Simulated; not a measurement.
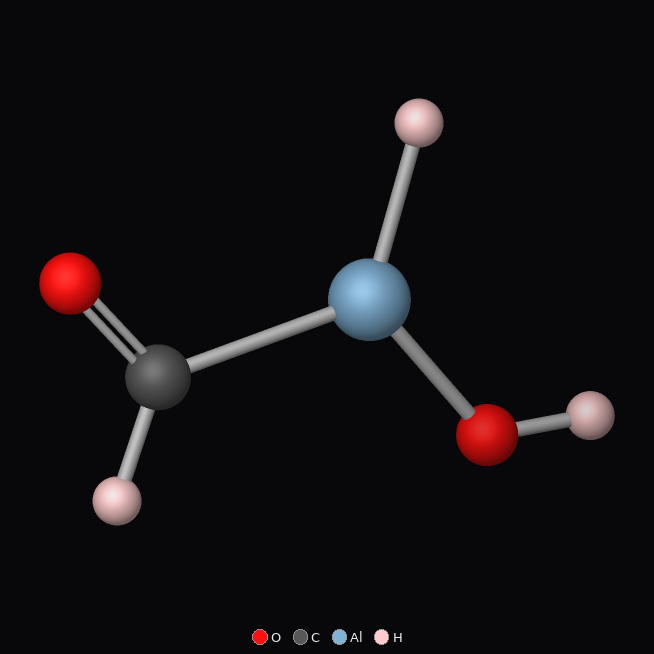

Computed geometry: PBE0-D4/def2-TZVP optimisation.

Give the structural formula.

SMILES: O=[CH][AlH][OH]

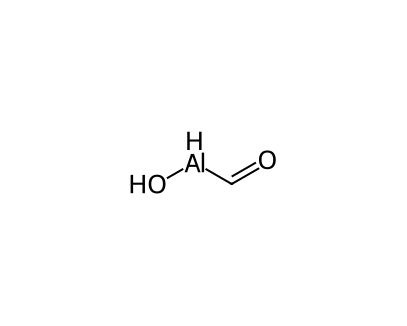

Time and hardware: the PBE0-D4/def2-TZVP relaxation behind this (7 atoms in its input) took 21 s of wall time on 2 threads of Arm Neoverse V1. The host was shared, and the program was a development build.
